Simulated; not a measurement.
# YBRh3 (Pm-3m): from the cell to its phonons

How does YBRh3 (Pm-3m) vibrate, and is this structure a minimum?

Calculated with an electronic-structure code; DFT PBEsol, scalar-relativistic, plane waves, PAW; PAW set soft_1.

## 1. Set-up

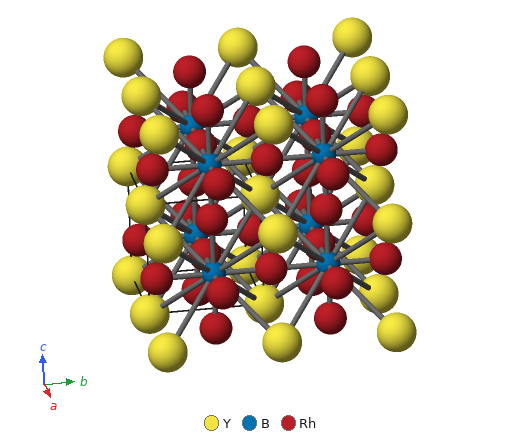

Start, viewed slightly off an axis; yttrium yellow, boron blue, rhodium red. 2×2×2 cells are drawn. Some periodic images of atoms are drawn too.

## 2. Bringing the structure to rest

Harmonic phonons are second derivatives at a point where the forces vanish, and they are wanted at zero stress, so atoms and cell are relaxed first.

Input file input.yaml:

```yaml
crystal:
  lattice:
    - [4.1641, 0.0, 0.0]
    - [0.0, 4.1641, 0.0]
    - [0.0, 0.0, 4.1641]
  atoms:
    - { symbol: "Y", position: [0.0, 0.0, 0.0] }
    - { symbol: B, position: [0.5, 0.5, 0.5] }
    - { symbol: Rh, position: [0.0, 0.5, 0.5] }
    - { symbol: Rh, position: [0.5, 0.0, 0.5] }
    - { symbol: Rh, position: [0.5, 0.5, 0.0] }
kpoints:
  mp_grid: { grid: [8, 8, 8] }
hamiltonian:
  xc: pbesol
  pseudopotentials: { kind: paw, paw: { folder: soft_1 }, xc_functional: pbe }
scf:
  occupations: { method: gaussian, width: 0.1 }
output:
  forces: true
  stress: true
  eigenvalues: true
  write_density: true
  write_potential: true
  elf: true
  volumetric_format: npy
relax:
  adjacent_minimum: "off"
  f_tol: 0.005
  max_steps: 80
  cell: { stress_tol: 0.05 }
```

Command:

```bash
> dft run input.yaml --threads 4 --pin off --max-ram 10240MiB --backend cpu --events-out ev --progress --plain --runs-dir out
```

Numbers of over 12 decimals in the logs are rounded to 6 here.

Output:

```text
Engine: dft, aarch64-unknown-linux-gnu
Pseudopotentials: kind: paw
Pseudopotential: Y, paw, valence charge 11, recommended cutoff 420 eV (normal), soft_1/Y.paw
Pseudopotential: B, paw, valence charge 3, recommended cutoff 420 eV (normal), soft_1/B.paw
Pseudopotential: Rh, paw, valence charge 17, recommended cutoff 420 eV (normal), soft_1/Rh.paw
Functional definition: PBEsol
  exchange = pbesol_x
  correlation = pbesol_c
Crystal: 5 atoms, lattice volume = 72.204 Å³
Basis set: ecut = 420 eV, 1365 PW (Γ), exchange–correlation on 60×60×60 points (8 copies of the dense FFT grid, shifted against one another)
Bands: 39, of which v1, the nominal top of the filled ones, is band 33 counted from 1 (32 counted from 0)
Symmetry: 48 space group operations
Space group: Pm-3m (ITA 221), of the structure as read, at distance tolerance 4.2e-5 Å
k-points: 35 of 512
Non-local potential: Y, projectors of the file, l = 0: 3, l = 1: 2, l = 2: 2, l = 3: 1
Non-local potential: B, projectors of the file, l = 0: 2, l = 1: 2, l = 2: 1
Non-local potential: Rh, projectors of the file, l = 0: 3, l = 1: 2, l = 2: 2, l = 3: 1
PAW form: soft (Blöchl's): semilocal exchange-correlation on the pseudo side does not see the compensation charge
PAW frozen core: Y, regenerated for the run's functional, and the local potential with it (the file was generated under x = pbe(κ = 0.804, μ = 0.219515), c = pbe(β = 0.066725))
PAW frozen core: B, regenerated for the run's functional, and the local potential with it (the file was generated under x = pbe(κ = 0.804, μ = 0.219515), c = pbe(β = 0.066725))
PAW frozen core: Rh, regenerated for the run's functional, and the local potential with it (the file was generated under x = pbe(κ = 0.804, μ = 0.219515), c = pbe(β = 0.066725))
PAW one-centre angular grid: Y, 590 points (default); XC on 64 Gauss nodes
PAW one-centre angular grid: B, 110 points (default); XC on 64 Gauss nodes
PAW one-centre angular grid: Rh, 590 points (default); XC on 64 Gauss nodes
Initial density: superposition of atomic densities (chi_scale 0.1, normalization cell, long waves kept (reshape's long-wave potential 0.00 eV rms))
Initial wavefunctions: pseudopotential atomic-orbital guess
Functional: x = pbesol(κ = 0.804, μ = 0.123457), c = pbesol(β = 0.046)
SCF iter   1: F=—  HF=-22975.541294 eV  |F-HF|=—  |Δ(HF+E_count)|=         —  Δρ=2.02e-1  dr2=4.37e1  ethr=3.10e-3  ⟨swp⟩=5.2  Hψ=4378  notcnv=0
preconditioner: auto → Resta (q_TF=auto, 2.681 Å⁻¹)  ε∞=11.0  [insulator: Δε(μ)=0.106 eV  Ē_g=8.620 eV  σ=0.100 eV  W_gap=0.51  n_scr=26 (ndim 8)  ℏωp=27.3 eV  f_vac=0.000  D(μ)=2.51/eV (n_scr^D=18)  ε∞_Penn≈11.0]
SCF iter   2: F=—  HF=-22969.334401 eV  |F-HF|=—  |Δ(HF+E_count)|=    6.21e0  Δρ=7.81e-2  dr2=7.42e0  ethr=3.10e-3  ⟨swp⟩=2.8  Hψ=2917  notcnv=0  defer=44
preconditioner: auto → Kerker (q_TF=auto, 2.681 Å⁻¹)  [metal: Δε(μ)=0.048 eV  Ē_g=8.563 eV  σ=0.100 eV  W_gap=0.26  n_scr=26 (ndim 8)  ℏωp=27.3 eV  f_vac=0.000  D(μ)=3.28/eV (n_scr^D=26)]
SCF iter   3: F=—  HF=-22968.165420 eV  |F-HF|=—  |Δ(HF+E_count)|=    1.17e0  Δρ=1.78e-2  dr2=4.24e-1  ethr=3.10e-3  ⟨swp⟩=2.4  Hψ=2351  notcnv=0  defer=45
SCF iter   4: F=—  HF=-22968.043027 eV  |F-HF|=—  |Δ(HF+E_count)|=   1.22e-1  Δρ=5.11e-3  dr2=2.91e-2  ethr=6.53e-4  ⟨swp⟩=2.6  Hψ=2267  notcnv=0  defer=45
SCF iter   5: F=—  HF=-22968.038293 eV  |F-HF|=—  |Δ(HF+E_count)|=   4.73e-3  Δρ=1.71e-3  dr2=3.64e-3  ethr=4.48e-5  ⟨swp⟩=1.9  Hψ=1705  notcnv=0  defer=45
SCF iter   6: F=—  HF=-22968.037065 eV  |F-HF|=—  |Δ(HF+E_count)|=   1.23e-3  Δρ=3.92e-4  dr2=1.23e-4  ethr=5.60e-6  ⟨swp⟩=2.0  Hψ=1958  notcnv=0  defer=45
SCF iter   7: F=—  HF=-22968.037034 eV  |F-HF|=—  |Δ(HF+E_count)|=   3.07e-5  Δρ=5.30e-5  dr2=1.14e-6  ethr=1.89e-7  ⟨swp⟩=2.0  Hψ=2027  notcnv=0  defer=45
SCF iter   8: F=—  HF=-22968.037062 eV  |F-HF|=—  |Δ(HF+E_count)|=   2.73e-5  Δρ=1.09e-5  dr2=6.83e-8  ethr=1.54e-10  ⟨swp⟩=13.3  Hψ=9347  notcnv=0
SCF iter   9: F=-22968.037062 eV  HF=-22968.037062 eV  |F-HF|=2.59e-9  |Δ(HF+E_count)|=   3.43e-9  Δρ=2.83e-6  dr2=5.31e-9  ethr=1.05e-10  ⟨swp⟩=5.7  Hψ=7339  notcnv=0
SCF 1 converged in 9 iterations: F = -22968.037062 eV  dr2 = 5.31e-9
  greatest PAW one-centre occupation: 0.999 electrons in one spin orbital (limit 2), on the Rh atom at site 4 (counted from 0), in its partial waves of l = 0
relax step   1: F+E_penalty+E_count = -22968.03706172 eV  Δ(F+E_penalty+E_count) = +0.000e0 eV  max|allowed force component| = 6.408e-29 eV/Å  Δτ_max = 0.0000 Å  P = -2.074 GPa  Ω = 72.204 Å³  (9 SCF iters, dr2 threshold 1.00e-7 eV, accepted)
Crystal: 5 atoms, lattice volume = 71.109 Å³
Basis set: ecut = 420 eV, 1357 PW (Γ), exchange–correlation on 60×60×60 points (8 copies of the dense FFT grid, shifted against one another)
Initial density: handed on by an earlier stage of this run
Initial wavefunctions: those handed on with the density
iter 1 solved again at ethr=1.98e-5 eV; its pass at ethr=3.10e-3 eV (dr2=1.29e-2 eV) is discarded
SCF iter   1: F=—  HF=-22968.044076 eV  |F-HF|=—  |Δ(HF+E_count)|=         —  Δρ=3.39e-3  dr2=1.24e-2  ethr=1.98e-5  ⟨swp⟩=1.0  Hψ=5828  notcnv=0
preconditioner: auto → Kerker (q_TF=auto, 2.688 Å⁻¹)  [metal: Δε(μ)=0.019 eV  Ē_g=8.808 eV  σ=0.100 eV  W_gap=0.11  n_scr=26 (ndim 8)  ℏωp=27.5 eV  f_vac=0.000  D(μ)=3.92/eV (n_scr^D=32)]
SCF iter   2: F=—  HF=-22968.042151 eV  |F-HF|=—  |Δ(HF+E_count)|=   1.93e-3  Δρ=1.55e-3  dr2=2.75e-3  ethr=1.90e-5  ⟨swp⟩=1.2  Hψ=1373  notcnv=0
SCF iter   3: F=—  HF=-22968.041577 eV  |F-HF|=—  |Δ(HF+E_count)|=   5.73e-4  Δρ=3.51e-4  dr2=1.40e-4  ethr=4.23e-6  ⟨swp⟩=2.0  Hψ=1825  notcnv=0
SCF iter   4: F=—  HF=-22968.041560 eV  |F-HF|=—  |Δ(HF+E_count)|=   1.75e-5  Δρ=7.70e-5  dr2=8.01e-6  ethr=2.16e-7  ⟨swp⟩=2.0  Hψ=1875  notcnv=0
iter 5 did not close the SCF: its close was put off for the readings that it lacked (scf_convergence_deferred on its scf_iter line)
SCF iter   5: F=-22968.041558 eV  HF=-22968.041558 eV  |F-HF|=1.83e-7  |Δ(HF+E_count)|=   1.95e-6  Δρ=1.56e-5  dr2=2.76e-7  ethr=1.23e-8  ⟨swp⟩=2.0  Hψ=1843  notcnv=0
SCF iter   6: F=-22968.041558 eV  HF=-22968.041558 eV  |F-HF|=1.16e-9  |Δ(HF+E_count)|=   7.64e-8  Δρ=3.31e-6  dr2=5.15e-9  ethr=4.25e-10  ⟨swp⟩=6.3  Hψ=8344  notcnv=0
SCF 2 converged in 6 iterations: F = -22968.041558 eV  dr2 = 5.15e-9
  greatest PAW one-centre occupation: 0.999 electrons in one spin orbital (limit 2), on the Rh atom at site 2 (counted from 0), in its partial waves of l = 0
relax step   2: F+E_penalty+E_count = -22968.04155792 eV  Δ(F+E_penalty+E_count) = -4.496e-3 eV  max|allowed force component| = 1.441e-29 eV/Å  Δτ_max = 0.0000 Å  P = +0.975 GPa  Ω = 71.109 Å³  energy of the carried Pulay correction = +5.936e-4 eV  (6 SCF iters, dr2 threshold 5.00e-7 eV, accepted)
Crystal: 5 atoms, lattice volume = 71.456 Å³
iter 1 solved again at ethr=1.76e-6 eV; its pass at ethr=3.10e-3 eV (dr2=1.15e-3 eV) is discarded
SCF iter   1: F=—  HF=-22968.042637 eV  |F-HF|=—  |Δ(HF+E_count)|=         —  Δρ=1.07e-3  dr2=1.25e-3  ethr=1.76e-6  ⟨swp⟩=2.7  Hψ=5224  notcnv=0
preconditioner: auto → Kerker (q_TF=auto, 2.686 Å⁻¹)  [metal: Δε(μ)=0.019 eV  Ē_g=8.794 eV  σ=0.100 eV  W_gap=0.10  n_scr=26 (ndim 8)  ℏωp=27.4 eV  f_vac=0.000  D(μ)=3.93/eV (n_scr^D=32)]
SCF iter   2: F=—  HF=-22968.042446 eV  |F-HF|=—  |Δ(HF+E_count)|=   1.91e-4  Δρ=4.92e-4  dr2=2.77e-4  ethr=1.76e-6  ⟨swp⟩=1.4  Hψ=1390  notcnv=0
SCF iter   3: F=—  HF=-22968.042404 eV  |F-HF|=—  |Δ(HF+E_count)|=   4.15e-5  Δρ=1.12e-4  dr2=1.41e-5  ethr=4.26e-7  ⟨swp⟩=2.0  Hψ=1832  notcnv=0
SCF iter   4: F=—  HF=-22968.042400 eV  |F-HF|=—  |Δ(HF+E_count)|=   4.28e-6  Δρ=2.44e-5  dr2=8.11e-7  ethr=2.17e-8  ⟨swp⟩=2.0  Hψ=1875  notcnv=0
iter 5 did not close the SCF: its close was put off for the readings that it lacked (scf_convergence_deferred on its scf_iter line)
SCF iter   5: F=-22968.042400 eV  HF=-22968.042400 eV  |F-HF|=1.68e-8  |Δ(HF+E_count)|=   1.98e-7  Δρ=4.83e-6  dr2=2.59e-8  ethr=1.25e-9  ⟨swp⟩=2.0  Hψ=1825  notcnv=0
SCF iter   6: F=-22968.042400 eV  HF=-22968.042400 eV  |F-HF|=1.02e-10  |Δ(HF+E_count)|=   7.19e-9  Δρ=1.03e-6  dr2=5.01e-10  ethr=3.98e-11  ⟨swp⟩=5.0  Hψ=7470  notcnv=0
SCF 3 converged in 6 iterations: F = -22968.042400 eV  dr2 = 5.01e-10
relax step   3: F+E_penalty+E_count = -22968.04239990 eV  Δ(F+E_penalty+E_count) = -8.420e-4 eV  max|allowed force component| = 8.457e-29 eV/Å  Δτ_max = 0.0000 Å  P = -0.018 GPa  Ω = 71.456 Å³  energy of the carried Pulay correction = +4.047e-4 eV  (6 SCF iters, dr2 threshold 5.00e-7 eV, accepted)
Initial wavefunctions: pseudopotential atomic-orbital guess (no wavefunctions were taken with the density)
iter 1 solved again at ethr=1.94e-7 eV; its pass at ethr=3.10e-3 eV (dr2=1.26e-4 eV) is discarded
SCF iter   1: F=—  HF=-22968.041969 eV  |F-HF|=—  |Δ(HF+E_count)|=         —  Δρ=2.11e-5  dr2=4.78e-8  ethr=1.94e-7  ⟨swp⟩=3.0  Hψ=7766  notcnv=0
eigensolver tolerance schedule: the retry pair's looser diagonalisation over-reported the residual by 2637.40 of it (diagonalisation noise at 0.20 of the residual, at the tolerance the schedule requests for it); recorded, not acted on — ethr = c·dr2/N_el stays at c = 1.0e-1
preconditioner: auto → Kerker (q_TF=auto, 2.686 Å⁻¹)  [metal: Δε(μ)=0.019 eV  Ē_g=8.791 eV  σ=0.100 eV  W_gap=0.10  n_scr=26 (ndim 8)  ℏωp=27.4 eV  f_vac=0.000  D(μ)=3.93/eV (n_scr^D=32)]
SCF iter   2: F=—  HF=-22968.041988 eV  |F-HF|=—  |Δ(HF+E_count)|=   1.95e-5  Δρ=1.06e-5  dr2=1.08e-8  ethr=7.36e-11  ⟨swp⟩=2.1  Hψ=2499  notcnv=0
SCF iter   3: F=—  HF=-22968.041988 eV  |F-HF|=—  |Δ(HF+E_count)|=   1.28e-8  Δρ=1.39e-6  dr2=3.05e-10  ethr=1.66e-11  ⟨swp⟩=2.6  Hψ=2679  notcnv=0
iter 4 did not close the SCF: its close was put off for the readings that it lacked (scf_convergence_deferred on its scf_iter line)
SCF iter   4: F=-22968.041988 eV  HF=-22968.041988 eV  |F-HF|=3.64e-12  |Δ(HF+E_count)|=  2.51e-10  Δρ=1.25e-7  dr2=5.52e-12  ethr=1.00e-12  ⟨swp⟩=1.0  Hψ=1365  notcnv=0
iter 5 did not close the SCF: its close was put off for the readings that it lacked (scf_convergence_deferred on its scf_iter line)
SCF iter   5: F=-22968.041988 eV  HF=-22968.041988 eV  |F-HF|=0.00e0  |Δ(HF+E_count)|=    0.00e0  Δρ=4.19e-8  dr2=1.18e-12  ethr=1.00e-12  ⟨swp⟩=1.0  Hψ=1365  notcnv=0
iter 6 did not close the SCF: its close was put off for the readings that it lacked (scf_convergence_deferred on its scf_iter line)
SCF iter   6: F=-22968.041988 eV  HF=-22968.041988 eV  |F-HF|=7.28e-12  |Δ(HF+E_count)|=  3.64e-12  Δρ=1.07e-8  dr2=1.02e-13  ethr=1.00e-12  ⟨swp⟩=1.0  Hψ=1365  notcnv=0
iter 7 did not close the SCF: its close was put off for the readings that it lacked (scf_convergence_deferred on its scf_iter line)
SCF iter   7: F=-22968.041988 eV  HF=-22968.041988 eV  |F-HF|=7.28e-12  |Δ(HF+E_count)|=    0.00e0  Δρ=3.91e-9  dr2=1.70e-14  ethr=1.00e-12  ⟨swp⟩=1.0  Hψ=1365  notcnv=0
SCF iter   8: F=-22968.041988 eV  HF=-22968.041988 eV  |F-HF|=1.46e-11  |Δ(HF+E_count)|=  7.28e-12  Δρ=5.41e-10  dr2=2.01e-16  ethr=1.00e-12  ⟨swp⟩=2.2  Hψ=3522  notcnv=0
SCF 4 converged in 8 iterations: F = -22968.041988 eV  dr2 = 2.01e-16
relax step   4: F+E_penalty+E_count = -22968.04198806 eV  Δ(F+E_penalty+E_count) = +4.118e-4 eV  max|allowed force component| = 1.337e-28 eV/Å  Δτ_max = 0.0000 Å  P = -0.020 GPa  Ω = 71.456 Å³  stress off target by 2.05e-2 GPa  SCF on the basis re-selected at this cell (its energy is not comparable with the rows above)  (8 SCF iters)
basis re-selected at this cell: Δ(F+E_penalty+E_count) = +4.118e-4 eV, ΔP = -0.002 GPa vs the last step (what re-selecting the basis moved, of the pressure what is left beyond the Pulay correction that the steps carried, after the strain that the cell walked since its last selection, with what the two solves' SCF thresholds leave and, on support functions, any second-order correction that the steps lacked; it is no m [...]
SCF converged after 8 iterations
Free energy (F): -22968.041988 eV
Harris-Foulkes:  -22968.041988 eV  (|F-HF|=1.46e-11)
Internal energy: -22968.022332 eV  (E = F + TS)
E sigma→0 (E₀):  -22968.032160 eV
Entropy (-TS):   -0.019656 eV (-3.931 meV/atom)
Fermi energy:    17.811712 eV
--- Per-component energies (eV) ---
  E_band       = -451.449868
  E_kinetic    = 1984.177141
  E_local      = -5902.983695  (includes V_loc(G=0)·N_el)
  E_nonlocal   = 940.155379
  E_hartree    = 2223.176075
  E_xc         = -814.956154
  E_vxc        = -1005.679135  (∫ρ·V_xc dr)
  E_paw        = -13461.214331  (= ΣΔE_a)
  E_vpaw       = -913.472010  (= ΣTr[D̂ρ^β])
  E_aug_tail   = 0.000303  (compensation charges beyond the density's cutoff)
  E_ewald      = -7937.369136
  E_core_change = 0.992086  (= ΣΔE_core)
  E_smearing   = -0.019656  (= −TS)
  E_closure    = -0.000000  (closes the sum)
  Σ components = -22968.041988   (vs F -22968.041988, Δ=0.00e0)
--- Forces (eV/Å), atoms counted from 1 ---
  atom   1  Y     -0.00000000     0.00000000     0.00000000
  atom   2  B     -0.00000000    -0.00000000     0.00000000
  atom   3  Rh    -0.00000000     0.00000000    -0.00000000
  atom   4  Rh    -0.00000000    -0.00000000    -0.00000000
  atom   5  Rh     0.00000000     0.00000000    -0.00000000
  max |Σ_I F_I| component: 1.31e-28 eV/Å
--- Stress (GPa, compression-positive) ---
       -0.020499      -0.000000      -0.000000
       -0.000000      -0.020499       0.000000
       -0.000000       0.000000      -0.020499
  P = ⅓ Tr σ = -0.0205 GPa (-0.205 kbar)
--- Band table (eV; the first three rows and the last of 35) ---
  k-point 0: bands = [... 29 lower, 17.1139, 17.1139, 18.1032, 18.1089, 18.1089, 18.1089, 21.6513, 21.6513, ... 2 higher]
  k-point 1: bands = [... 29 lower, 16.6704, 17.4375, 17.9880, 18.1093, 18.6000, 18.6000, 21.5811, 21.8623, ... 2 higher]
  k-point 2: bands = [... 29 lower, 16.5425, 17.2190, 17.6601, 18.1100, 19.2715, 19.2715, 21.3988, 22.2063, ... 2 higher]
  k-point 34: bands = [... 29 lower, 17.9388, 17.9388, 17.9388, 19.3635, 19.3635, 19.3635, 20.0895, 20.0895, ... 2 higher]
--- Relaxed structure (3 steps of the walk, 3 accepted, 1 SCFs on fresh bases) ---
  F+E_penalty+E_count = -22968.04198806 eV   max|allowed force component| = 1.337e-28 eV/Å   (the final SCF, on the basis selected at the relaxed cell)
  cell:  # Å, volume = 71.4559 Å³
    - [4.149661, 0, 0.0]
    - [0, 4.149661, 0]
    - [0, 0, 4.149661]
  atoms:
    - { symbol: Y, position: [0, 0, 0] }
    - { symbol: B, position: [0.500000, 0.500000, 0.500000] }
    - { symbol: Rh, position: [0, 0.500000, 0.500000] }
    - { symbol: Rh, position: [0.500000, 0, 0.500000] }
    - { symbol: Rh, position: [0.500000, 0.500000, 0] }
```

Run time: 7.3 s. Hardware: 4 threads of Arm Neoverse V1, shared host; peak memory 0.45 GiB; 27 s of CPU time.

Step by step:

```csv
step,energy less that of the first step (eV),largest force component (eV/Å),pressure (GPa),volume (Å³)
1,0.0000,0.0000,-2.07,72.20
2,-0.0045,0.0000,0.98,71.11
3,-0.0053,0.0000,-0.02,71.46
4*,-0.0049,0.0000,-0.02,71.46
```

Relaxation steps marked * repeat the geometry before them on a plane-wave basis chosen anew for their cell, so energy and pressure can jump there.

Forces are held to the 48 operations that the run works with; a distortion that breaks them can't arise in this run.

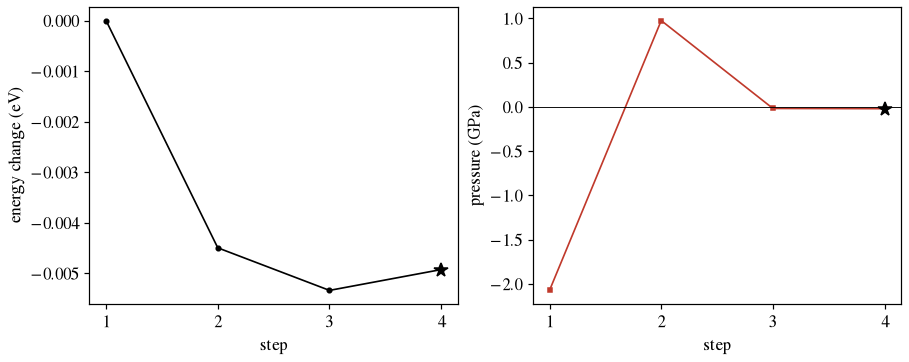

Energy and pressure along the relaxation. Stars mark steps on a basis chosen anew.

```csv
"conventional cell, symmetrised",before,after,change
a (Å),4.164,4.150,-0.3 %
b (Å),4.164,4.150,-0.3 %
c (Å),4.164,4.150,-0.3 %
volume (Å³/atom),14.44,14.29,-1.0 %
```

The relaxed structure:

```cif
data_structure
_symmetry_space_group_name_H-M 'P 1'
_symmetry_Int_Tables_number 1
_cell_length_a 4.1497
_cell_length_b 4.1497
_cell_length_c 4.1497
_cell_angle_alpha 90.000
_cell_angle_beta 90.000
_cell_angle_gamma 90.000
_cell_volume 71.46
loop_
_atom_site_label
_atom_site_type_symbol
_atom_site_fract_x
_atom_site_fract_y
_atom_site_fract_z
_atom_site_occupancy
Y1 Y 0.00000 0.00000 0.00000 1
B2 B 0.50000 0.50000 0.50000 1
Rh3 Rh 0.00000 0.50000 0.50000 1
Rh4 Rh 0.50000 0.00000 0.50000 1
Rh5 Rh 0.50000 0.50000 0.00000 1
```

This step gave:

```
pressure          : -0.02050 GPa
volume per atom   : 14.29 Å³
gap on the k-mesh : 0 eV
```

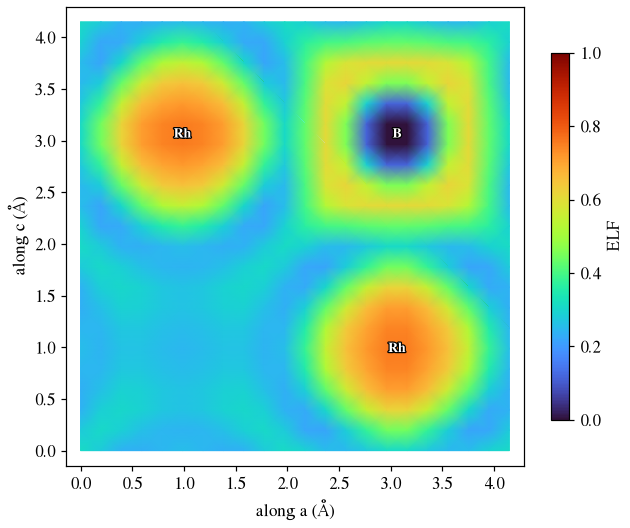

ELF in the ac plane at fractional y = 0.500, with atoms of B and Rh within 0.2 Å of it. It is the smooth field of the valence electrons, not physical close to the nuclei. The map starts off the cell's origin, so that atoms lie inside it.

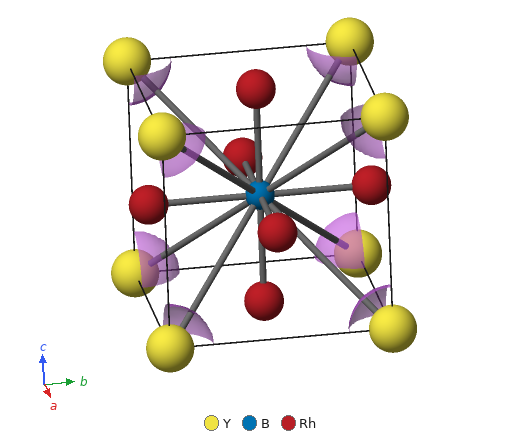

Surface of ELF = 0.78.

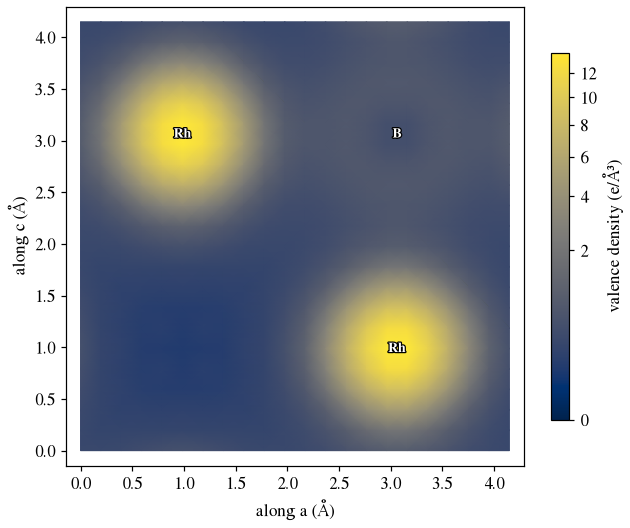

Valence density in the ac plane at fractional y = 0.500, with atoms of B and Rh within 0.2 Å of it. It is the smooth field of the valence electrons, not physical close to the nuclei. The map starts off the cell's origin, so that atoms lie inside it. The colour scale is stretched toward low values.

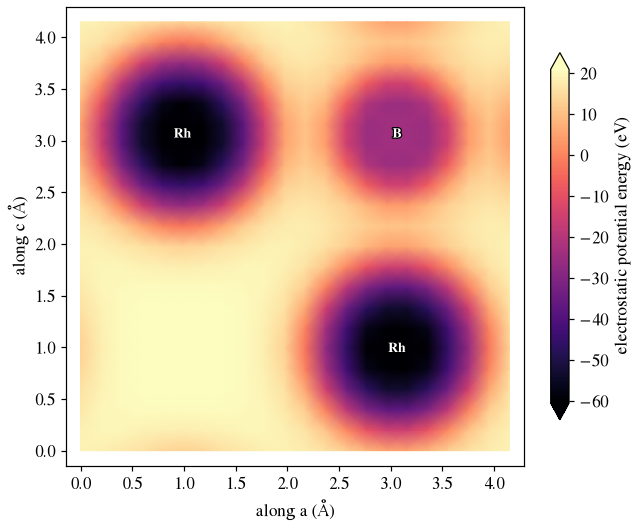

Electrostatic potential energy in the ac plane at fractional y = 0.500, with atoms of B and Rh within 0.2 Å of it. With pseudopotentials it is smooth inside the atoms' cores, unlike the true potential. The map starts off the cell's origin, so that atoms lie inside it.

In this step the volume went from 14.44 to 14.29 Å³/atom.

[end of part 1 of 3]

[Logs are printed without paths, hosts, clocks, repeated set-up lines and the standing remarks that a program may print on its own settings, such as how far it seeks lower states.]

[Hosts, paths, dates, database ids (printed as entryN), source tags and the programs' standing remarks are cut or masked in the printed files.]
